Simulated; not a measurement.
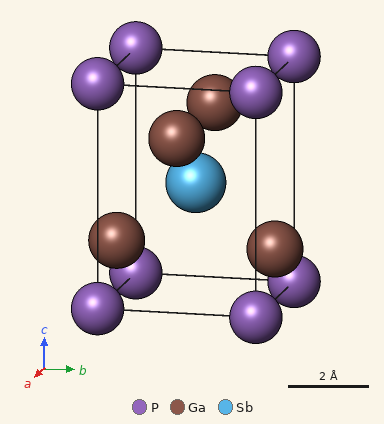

Drawn in the spheres-only manner and seen slightly off an axis. One conventional unit cell is framed, with atoms on its boundary repeated.

Ga$_{2}$SbP, space group P-4m2 (No. 115), a = 4.093 Å, b = 4.093 Å, c = 5.803 Å, α = 90.00°, β = 90.00°, γ = 90.00°. Starting structure: a structure type filled with these elements by a generator (whether the compound takes this form wasn't checked). Earlier steps of the study may have refined or changed the cell and positions. It went into a calculation with the program.

This one geometry was computed with an electronic-structure code (DFT, plane waves, PAW) at three levels of theory: r2SCAN, HSE06 and PBE. It was relaxed beforehand with r2SCAN.

Which level gives the highest pressure at this volume, and what does that say about its equilibrium volume?

Highest: PBE (2.1 GPa), which points to the largest equilibrium volume. Lowest, with the smallest volume: r2SCAN (0.0 GPa) and HSE06 (0.4 GPa). Levels within 0.5 GPa of each other can't be told apart.

How does the band gap change with the level of theory?

PBE: a gap of 0.14 eV, direct; r2SCAN: a gap of 0.49 eV, direct; HSE06: a gap of 0.86 eV, direct.

Collect the results in a table.

| level | cutoff (eV) | k-mesh of the run's cell | gap (eV) | pressure (GPa) |
| --- | --- | --- | --- | --- |
| r2SCAN | 500 | 6×6×4 | 0.49 | 0.0 |
| HSE06 | 420 | 4×4×4 | 0.86 | 0.4 |
| PBE | 420 | 6×6×4 | 0.14 | 2.1 |

Gaps are taken on the k-mesh, the band path or extra points of each run.

Wall times with 4 atoms in the input: PBE band structure, 18 s; r2SCAN single point, 20 s; HSE06 single point, 3.4 min. They ran on 2 threads of Arm Neoverse N1. Launch command: `dft run input.yaml --threads 2 --pin off --max-ram 2211MiB --backend cpu --events-out ev --progress --plain --runs-dir out`. Each time covers all that its run computed. The hosts were shared, and the program was a development build.
